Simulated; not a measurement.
**Molecular dynamics, with input and output: C2H6F3SiZn (part 2 of 2)**

Continued. System: C2H6F3SiZn, multiplicity 2. Method: UKS PBE0-D4/def2-SVP. The run did not end well. The settings of this run were made unusual or wrong on purpose.

Geometry of the input (Å):
```
H  1.9039  -0.8513  2.0699
C  -0.4620  -1.7725  0.5212
Zn -0.9516  -0.5009  -0.8295
C  -1.4693  0.7648  -2.1970
Si 1.6506  0.5137  1.6223
F  2.7313  1.4838  2.2338
F  0.2383  1.0434  2.0764
F  1.7456  0.6537  0.0522
H  0.2686  -2.5670  0.3729
H  -0.9407  -1.8359  1.4976
H  -2.4786  1.1459  -2.0229
H  -0.7843  1.6164  -2.2081
H  -1.4516  0.3059  -3.1888
```

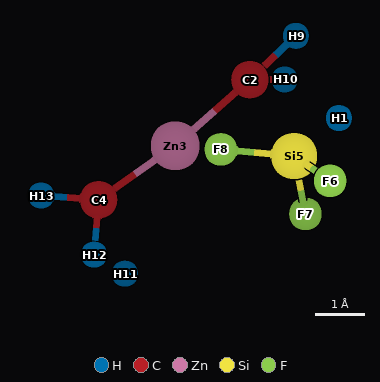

The geometry at step 16 of the log (ball-and-stick view, seen at a tilt; atoms are numbered from 1 in the order of the input).

**Trajectory as extended XYZ, continued**
```
13
Properties=species:S:1:pos:R:3:forces:R:3 step=8 time_fs=2.0 energy=-66580.77762 temperature=17014.4
H     1.3637   -0.8510    2.2620    1.6080   1.1579  -1.0576
C    -0.3385   -1.8297    0.5377   -2.8195   2.7397  -0.3119
Zn   -0.9460   -0.4918   -0.8103    0.8188  -0.6711   0.3915
C    -1.4012    0.7693   -2.2100   -3.2573   3.4828   0.8851
Si    1.7061    0.5366    1.5741   -7.3356  -4.0066   2.8178
F     2.7005    1.4397    2.2520    3.2873   2.5187   1.5454
F     0.1679    1.0704    2.0364    1.8464   0.1669  -0.8929
F     1.6914    0.6168    0.0322    0.6023   0.1793  -2.4267
H     0.0279   -2.6982    0.9055    3.8567  -3.7996  -0.7159
H    -0.9720   -2.1315    1.4093   -1.7699   2.0172   0.1931
H    -2.6532    1.4994   -1.6934    2.6462  -2.7631  -1.7460
H    -1.0799    1.8398   -2.2054    1.2158  -0.6681   0.3780
H    -1.4332    0.5729   -3.3191   -0.6993  -0.3541   0.9402
13
Properties=species:S:1:pos:R:3:forces:R:3 step=9 time_fs=2.2 energy=-66580.06921 temperature=16515.7
H     1.2992   -0.8490    2.2841    1.8256   1.2932  -1.2008
C    -0.3238   -1.8360    0.5396   -2.3276   1.4191   0.1725
Zn   -0.9453   -0.4907   -0.8078    0.8377  -0.7161   0.4462
C    -1.3934    0.7704   -2.2114   -3.0534   3.8795   0.6499
Si    1.7126    0.5392    1.5683   -8.0990  -4.4281   3.0130
F     2.6970    1.4345    2.2544    3.5992   2.7797   1.7332
F     0.1593    1.0738    2.0313    2.0463   0.1853  -0.9844
F     1.6847    0.6122    0.0294    0.6413   0.1920  -2.5776
H     0.0089   -2.7270    0.9705    3.4220  -2.5820  -1.1188
H    -0.9796   -2.1646    1.3993   -1.8719   2.2090   0.0137
H    -2.6678    1.5371   -1.6562    2.4896  -2.7696  -1.7613
H    -1.1138    1.8676   -2.2044    1.2147  -1.0379   0.4317
H    -1.4324    0.6055   -3.3342   -0.7243  -0.4241   1.1825
13
Properties=species:S:1:pos:R:3:forces:R:3 step=10 time_fs=2.5 energy=-66579.31779 temperature=15987.3
H     1.2357   -0.8462    2.3056    2.0291   1.3913  -1.3264
C    -0.3092   -1.8422    0.5416   -1.9504   0.1686   0.7491
Zn   -0.9445   -0.4896   -0.8054    0.8427  -0.7510   0.4991
C    -1.3858    0.7717   -2.2127   -2.8610   4.2555   0.3974
Si    1.7188    0.5416    1.5626   -8.8062  -4.8170   3.1656
F     2.6936    1.4293    2.2569    3.9013   3.0415   1.9270
F     0.1507    1.0772    2.0261    2.2201   0.2056  -1.0652
F     1.6780    0.6076    0.0266    0.6723   0.2058  -2.7217
H    -0.0080   -2.7574    1.0349    3.0621  -1.4011  -1.5773
H    -0.9883   -2.1964    1.3893   -1.9220   2.3571  -0.1947
H    -2.6810    1.5732   -1.6201    2.3248  -2.7460  -1.7565
H    -1.1469    1.8948   -2.2031    1.2244  -1.4047   0.4837
H    -1.4320    0.6380   -3.3486   -0.7372  -0.5055   1.4199
13
Properties=species:S:1:pos:R:3:forces:R:3 step=11 time_fs=2.8 energy=-66578.52428 temperature=15429.8
H     1.1735   -0.8426    2.3262    2.2120   1.4512  -1.4323
C    -0.2948   -1.8484    0.5436   -1.7035  -0.8956   1.3308
Zn   -0.9438   -0.4885   -0.8030    0.8364  -0.7768   0.5488
C    -1.3784    0.7733   -2.2140   -2.6918   4.6016   0.1414
Si    1.7249    0.5440    1.5569   -9.4506  -5.1685   3.2749
F     2.6903    1.4243    2.2595    4.1909   3.3018   2.1244
F     0.1422    1.0806    2.0210    2.3703   0.2263  -1.1362
F     1.6714    0.6031    0.0236    0.6957   0.2208  -2.8584
H    -0.0231   -2.7886    1.0982    2.7842  -0.3686  -2.0128
H    -0.9981   -2.2268    1.3792   -1.9136   2.4578  -0.4223
H    -2.6928    1.6076   -1.5850    2.1623  -2.7011  -1.7382
H    -1.1793    1.9211   -2.2016    1.2467  -1.7518   0.5337
H    -1.4321    0.6701   -3.3621   -0.7391  -0.5971   1.6459
13
Properties=species:S:1:pos:R:3:forces:R:3 step=12 time_fs=3.0 energy=-66577.69932 temperature=14850.4
H     1.1126   -0.8382    2.3460    2.3688   1.4730  -1.5170
C    -0.2804   -1.8546    0.5457   -1.5714  -1.7304   1.8582
Zn   -0.9430   -0.4874   -0.8006    0.8211  -0.7941   0.5938
C    -1.3711    0.7750   -2.2153   -2.5498   4.9102  -0.1074
Si    1.7308    0.5463    1.5513  -10.0264  -5.4789   3.3412
F     2.6872    1.4193    2.2621    4.4654   3.5584   2.3235
F     0.1338    1.0840    2.0158    2.4993   0.2459  -1.1979
F     1.6647    0.5985    0.0206    0.7117   0.2372  -2.9870
H    -0.0366   -2.8201    1.1604    2.5681   0.4730  -2.3767
H    -1.0090   -2.2557    1.3689   -1.8436   2.5110  -0.6569
H    -2.7033    1.6404   -1.5510    2.0079  -2.6408  -1.7112
H    -1.2109    1.9464   -2.1997    1.2807  -2.0672   0.5819
H    -1.4326    0.7018   -3.3746   -0.7317  -0.6971   1.8555
13
Properties=species:S:1:pos:R:3:forces:R:3 step=13 time_fs=3.2 energy=-66576.85859 temperature=14260.0
H     1.0531   -0.8329    2.3649    2.4942   1.4574  -1.5798
C    -0.2661   -1.8609    0.5479   -1.5274  -2.3427   2.3021
Zn   -0.9423   -0.4863   -0.7981    0.7993  -0.8035   0.6329
C    -1.3639    0.7770   -2.2167   -2.4348   5.1765  -0.3410
Si    1.7364    0.5484    1.5458  -10.5284  -5.7456   3.3656
F     2.6842    1.4145    2.2648    4.7221   3.8086   2.5219
F     0.1255    1.0874    2.0106    2.6094   0.2634  -1.2511
F     1.6581    0.5939    0.0174    0.7204   0.2550  -3.1070
H    -0.0485   -2.8512    1.2212    2.3870   1.1275  -2.6518
H    -1.0211   -2.2831    1.3582   -1.7137   2.5204  -0.8858
H    -2.7125    1.6716   -1.5179    1.8646  -2.5697  -1.6792
H    -1.2418    1.9704   -2.1975    1.3237  -2.3437   0.6285
H    -1.4336    0.7332   -3.3861   -0.7163  -0.8035   2.0447
13
Properties=species:S:1:pos:R:3:forces:R:3 step=14 time_fs=3.5 energy=-66576.01853 temperature=13670.0
H     0.9950   -0.8267    2.3828    2.5855   1.4088  -1.6224
C    -0.2518   -1.8674    0.5502   -1.5458  -2.7637   2.6561
Zn   -0.9415   -0.4852   -0.7957    0.7732  -0.8052   0.6652
C    -1.3568    0.7793   -2.2180   -2.3441   5.3984  -0.5534
Si    1.7419    0.5505    1.5403  -10.9538  -5.9698   3.3513
F     2.6814    1.4098    2.2676    4.9583   4.0499   2.7172
F     0.1172    1.0908    2.0053    2.7029   0.2777  -1.2961
F     1.6515    0.5894    0.0142    0.7220   0.2743  -3.2181
H    -0.0590   -2.8817    1.2804    2.2197   1.6201  -2.8421
H    -1.0342   -2.3090    1.3469   -1.5298   2.4928  -1.0973
H    -2.7207    1.7013   -1.4859    1.7339  -2.4913  -1.6450
H    -1.2719    1.9931   -2.1949    1.3724  -2.5778   0.6738
H    -1.4350    0.7641   -3.3963   -0.6943  -0.9142   2.2109
13
Properties=species:S:1:pos:R:3:forces:R:3 step=15 time_fs=3.8 energy=-66575.19355 temperature=13090.4
H     0.9386   -0.8196    2.3998    2.6486   1.3448  -1.6551
C    -0.2377   -1.8740    0.5526   -1.6064  -3.0293   2.9246
Zn   -0.9408   -0.4841   -0.7932    0.7446  -0.7991   0.6900
C    -1.3499    0.7819   -2.2194   -2.2742   5.5761  -0.7408
Si    1.7471    0.5523    1.5349  -11.3085  -6.1665   3.3104
F     2.6787    1.4052    2.2704    5.1717   4.2801   2.9072
F     0.1091    1.0943    2.0000    2.7819   0.2878  -1.3334
F     1.6449    0.5848    0.0109    0.7167   0.2952  -3.3202
H    -0.0681   -2.9112    1.3379    2.0552   1.9785  -2.9607
H    -1.0482   -2.3334    1.3350   -1.3026   2.4370  -1.2819
H    -2.7278    1.7295   -1.4549    1.6163  -2.4082  -1.6107
H    -1.3012    2.0141   -2.1919    1.4238  -2.7693   0.7181
H    -1.4368    0.7944   -3.4052   -0.6672  -1.0273   2.3525
13
Properties=species:S:1:pos:R:3:forces:R:3 step=16 time_fs=4.0 energy=-66574.39543 temperature=12530.5
H     0.8837   -0.8118    2.4158    2.6929   1.2836  -1.6901
C    -0.2236   -1.8807    0.5552   -1.6945  -3.1695   3.1170
Zn   -0.9400   -0.4830   -0.7908    0.7176  -0.7897   0.7053
C    -1.3430    0.7847   -2.2208   -2.1588   5.6599  -0.9478
Si    1.7520    0.5541    1.5296  -11.6015  -6.3518   3.2565
F     2.6762    1.4008    2.2734    5.3597   4.4968   3.0898
F     0.1010    1.0977    1.9946    2.8483   0.2929  -1.3632
F     1.6384    0.5803    0.0074    0.7041   0.3181  -3.4136
H    -0.0760   -2.9395    1.3936    1.8901   2.2247  -3.0209
H    -1.0630   -2.3564    1.3223   -1.0434   2.3629  -1.4343
H    -2.7340    1.7562   -1.4248    1.4491  -2.2568  -1.5267
H    -1.3296    2.0336   -2.1884    1.4521  -2.9248   0.7634
H    -1.4390    0.8241   -3.4127   -0.6157  -1.1462   2.4647
13
Properties=species:S:1:pos:R:3:forces:R:3 step=17 time_fs=4.2 energy=-66573.64138 temperature=12000.3
H     0.8304   -0.8031    2.4307    2.7116   1.2146  -1.7217
C    -0.2096   -1.8876    0.5579   -1.8066  -3.2277   3.2563
Zn   -0.9392   -0.4820   -0.7883    0.6993  -0.7830   0.7114
C    -1.3363    0.7878   -2.2222   -1.9413   5.6121  -1.2227
Si    1.7567    0.5557    1.5244  -11.8258  -6.5145   3.1856
F     2.6738    1.3965    2.2765    5.5201   4.6984   3.2628
F     0.0930    1.1012    1.9892    2.9040   0.2921  -1.3856
F     1.6318    0.5758    0.0039    0.6839   0.3434  -3.4988
H    -0.0828   -2.9665    1.4475    1.7259   2.3918  -3.0438
H    -1.0784   -2.3779    1.3087   -0.7597   2.2823  -1.5573
H    -2.7393    1.7816   -1.3957    1.1726  -1.9744  -1.3374
H    -1.3571    2.0513   -2.1845    1.4322  -3.0595   0.8089
H    -1.4416    0.8531   -3.4187   -0.5162  -1.2755   2.5423
13
Properties=species:S:1:pos:R:3:forces:R:3 step=18 time_fs=4.5 energy=-66572.93625 temperature=11504.4
H     0.7788   -0.7938    2.4447    2.6932   1.1246  -1.7409
C    -0.1957   -1.8947    0.5608   -1.9295  -3.2598   3.3800
Zn   -0.9384   -0.4809   -0.7858    0.6845  -0.7674   0.7115
C    -1.3297    0.7912   -2.2237   -1.7877   5.5708  -1.4385
Si    1.7612    0.5572    1.5192  -11.9707  -6.6395   3.0885
F     2.6717    1.3923    2.2796    5.6509   4.8834   3.4249
F     0.0851    1.1046    1.9838    2.9514   0.2841  -1.4002
F     1.6253    0.5712    0.0002    0.6563   0.3715  -3.5757
H    -0.0886   -2.9921    1.4996    1.5650   2.5295  -3.0685
H    -1.0943   -2.3981    1.2943   -0.4672   2.2016  -1.6487
H    -2.7439    1.8059   -1.3673    0.9502  -1.7341  -1.1773
H    -1.3838    2.0671   -2.1802    1.4249  -3.1653   0.8499
H    -1.4444    0.8814   -3.4232   -0.4213  -1.3994   2.5949
13
Properties=species:S:1:pos:R:3:forces:R:3 step=19 time_fs=4.8 energy=-66572.27951 temperature=11042.6
H     0.7287   -0.7838    2.4575    2.6345   1.0147  -1.7472
C    -0.1819   -1.9019    0.5639   -2.0578  -3.2760   3.4950
Zn   -0.9376   -0.4799   -0.7834    0.6733  -0.7423   0.7055
C    -1.3231    0.7948   -2.2253   -1.6817   5.5286  -1.6019
Si    1.7653    0.5586    1.5141  -12.0336  -6.7265   2.9657
F     2.6697    1.3883    2.2829    5.7500   5.0506   3.5748
F     0.0773    1.1081    1.9783    2.9931   0.2674  -1.4071
F     1.6188    0.5667   -0.0036    0.6207   0.4032  -3.6448
H    -0.0934   -3.0161    1.5498    1.4144   2.6436  -3.0995
H    -1.1104   -2.4169    1.2788   -0.1777   2.1252  -1.7103
H    -2.7479    1.8290   -1.3397    0.7691  -1.5266  -1.0404
H    -1.4096    2.0811   -2.1753    1.4262  -3.2449   0.8872
H    -1.4476    0.9088   -3.4261   -0.3305  -1.5170   2.6229
13
Properties=species:S:1:pos:R:3:forces:R:3 step=20 time_fs=5.0 energy=-66571.67275 temperature=10616.0
H     0.6803   -0.7731    2.4694    2.5362   0.8890  -1.7404
C    -0.1682   -1.9093    0.5671   -2.1922  -3.2464   3.5720
Zn   -0.9368   -0.4788   -0.7809    0.6658  -0.7089   0.6940
C    -1.3167    0.7988   -2.2270   -1.6112   5.4814  -1.7182
Si    1.7693    0.5598    1.5090  -12.0160  -6.7779   2.8192
F     2.6679    1.3845    2.2863    5.8160   5.1984   3.7113
F     0.0696    1.1116    1.9728    3.0320   0.2409  -1.4062
F     1.6124    0.5623   -0.0075    0.5770   0.4389  -3.7064
H    -0.0974   -3.0386    1.5982    1.2812   2.7028  -3.1045
H    -1.1267   -2.4345    1.2623    0.1018   2.0562  -1.7464
H    -2.7514    1.8513   -1.3127    0.6203  -1.3454  -0.9222
H    -1.4346    2.0931   -2.1699    1.4331  -3.3011   0.9214
H    -1.4509    0.9353   -3.4275   -0.2439  -1.6278   2.6265
13
Properties=species:S:1:pos:R:3:forces:R:3 step=21 time_fs=5.2 energy=-66571.11785 temperature=10225.7
H     0.6333   -0.7620    2.4802    2.4035   0.7527  -1.7190
C    -0.1546   -1.9168    0.5705   -2.3273  -3.1858   3.6175
Zn   -0.9360   -0.4778   -0.7784    0.6619  -0.6683   0.6775
C    -1.3103    0.8030   -2.2287   -1.5676   5.4270  -1.7911
Si    1.7729    0.5608    1.5040  -11.9248  -6.7953   2.6527
F     2.6662    1.3808    2.2898    5.8481   5.3237   3.8320
F     0.0620    1.1151    1.9672    3.0700   0.2042  -1.3984
F     1.6059    0.5578   -0.0115    0.5266   0.4783  -3.7593
H    -0.1006   -3.0594    1.6447    1.1660   2.7230  -3.0909
H    -1.1429   -2.4509    1.2448    0.3644   1.9941  -1.7600
H    -2.7546    1.8728   -1.2862    0.4970  -1.1861  -0.8197
H    -1.4587    2.1032   -2.1639    1.4436  -3.3365   0.9527
H    -1.4544    0.9608   -3.4273   -0.1613  -1.7310   2.6060
13
Properties=species:S:1:pos:R:3:forces:R:3 step=22 time_fs=5.5 energy=-66570.61542 temperature=9872.3
H     0.5878   -0.7504    2.4900    2.2479   0.6137  -1.6836
C    -0.1411   -1.9245    0.5741   -2.4593  -3.1067   3.6360
Zn   -0.9352   -0.4768   -0.7759    0.6611  -0.6223   0.6559
C    -1.3040    0.8075   -2.2306   -1.5442   5.3640  -1.8234
Si    1.7764    0.5617    1.4991  -11.7743  -6.7806   2.4742
F     2.6648    1.3773    2.2934    5.8474   5.4224   3.9339
F     0.0545    1.1186    1.9616    3.1079   0.1590  -1.3849
F     1.5995    0.5533   -0.0156    0.4726   0.5199  -3.8015
H    -0.1031   -3.0786    1.6894    1.0681   2.7181  -3.0655
H    -1.1589   -2.4660    1.2262    0.6051   1.9371  -1.7538
H    -2.7575    1.8935   -1.2602    0.3944  -1.0450  -0.7302
H    -1.4820    2.1112   -2.1574    1.4564  -3.3537   0.9813
H    -1.4580    0.9853   -3.4255   -0.0831  -1.8261   2.5616
13
Properties=species:S:1:pos:R:3:forces:R:3 step=23 time_fs=5.8 energy=-66570.16482 temperature=9555.4
H     0.5437   -0.7384    2.4988    2.0833   0.4796  -1.6375
C    -0.1278   -1.9324    0.5779   -2.5925  -3.0187   3.6326
Zn   -0.9344   -0.4757   -0.7734    0.6638  -0.5737   0.6304
C    -1.2978    0.8123   -2.2325   -1.5362   5.2917  -1.8171
Si    1.7795    0.5625    1.4942  -11.5813  -6.7366   2.2945
F     2.6635    1.3739    2.2971    5.8155   5.4907   4.0134
F     0.0471    1.1221    1.9559    3.1454   0.1082  -1.3675
F     1.5931    0.5489   -0.0198    0.4190   0.5617  -3.8308
H    -0.1050   -3.0962    1.7323    0.9862   2.6975  -3.0330
H    -1.1745   -2.4800    1.2066    0.8269   1.8862  -1.7339
H    -2.7602    1.9137   -1.2347    0.3086  -0.9197  -0.6517
H    -1.5044    2.1173   -2.1502    1.4705  -3.3547   1.0072
H    -1.4616    1.0087   -3.4223   -0.0092  -1.9121   2.4932
13
Properties=species:S:1:pos:R:3:forces:R:3 step=24 time_fs=6.0 energy=-66569.76428 temperature=9273.6
H     0.5008   -0.7261    2.5066    1.9205   0.3557  -1.5847
C    -0.1145   -1.9404    0.5819   -2.7375  -2.9275   3.6119
Zn   -0.9335   -0.4747   -0.7709    0.6711  -0.5263   0.6032
C    -1.2916    0.8173   -2.2345   -1.5396   5.2092  -1.7733
Si    1.7824    0.5631    1.4894  -11.3599  -6.6660   2.1231
F     2.6625    1.3708    2.3010    5.7546   5.5265   4.0679
F     0.0398    1.1256    1.9502    3.1818   0.0544  -1.3477
F     1.5867    0.5444   -0.0242    0.3684   0.6021  -3.8459
H    -0.1063   -3.1122    1.7733    0.9185   2.6649  -2.9945
H    -1.1896   -2.4929    1.1859    1.0400   1.8449  -1.7081
H    -2.7627    1.9332   -1.2095    0.2368  -0.8081  -0.5827
H    -1.5259    2.1213   -2.1425    1.4854  -3.3414   1.0303
H    -1.4652    1.0310   -3.4175    0.0601  -1.9886   2.4005
```

Timing: the run behind this (13 atoms in its input) was stopped at its time limit after 2.5 min of wall time on 4 threads of AMD EPYC 7R13. The command was `dft run in.yaml --threads 4 --pin off --events-out ev --progress --plain --max-ram 66560MiB --backend cpu`. The host was shared, and the program was a development build.
